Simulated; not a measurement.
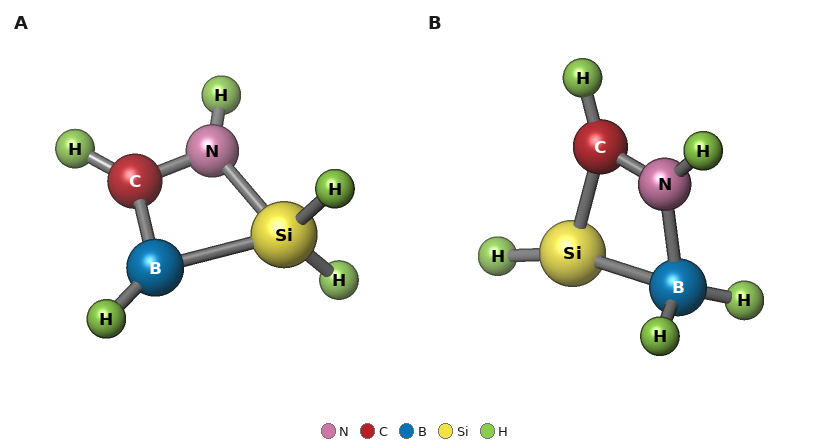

2 stationary structures of one formula. The species has charge +1 and is a spin singlet. Geometries: PBE0-D4/def2-TZVP. Electronic energies: PBE0-D4/def2-TZVP, without zero-point energy. No frequency run is at hand to confirm each as a minimum. Each is one conformer, not always the lowest.

### Rank them by energy, lowest first.

A is lowest; B lies 0.879 eV above it.

Give E(B) − E(A) in eV at these levels too: PBE0-D4/def2-TZVPP; r2SCAN-D4/def2-TZVPP; ωB97M-V/def2-TZVPP; PBE0-D4/def2-TZVP; RHF-CCSD(T) (frozen core)/def2-TZVPP; B3LYP-D4/def2-TZVPP; PBE-D4/def2-TZVPP.

```tsv
level	E(B) − E(A) (eV)
PBE0-D4/def2-TZVPP	+0.874
r2SCAN-D4/def2-TZVPP	+0.903
ωB97M-V/def2-TZVPP	+0.907
PBE0-D4/def2-TZVP	+0.879
RHF-CCSD(T) (frozen core)/def2-TZVPP	+0.983
B3LYP-D4/def2-TZVPP	+0.910
PBE-D4/def2-TZVPP	+0.711
```

Timing: 14 timed runs behind this (inputs of 9 atoms) needed 2.3 to 59 s of wall time each (median 4.9 s), on 2 threads of Arm Neoverse V1. The hosts were shared, so the times are rough. The program was a development build.
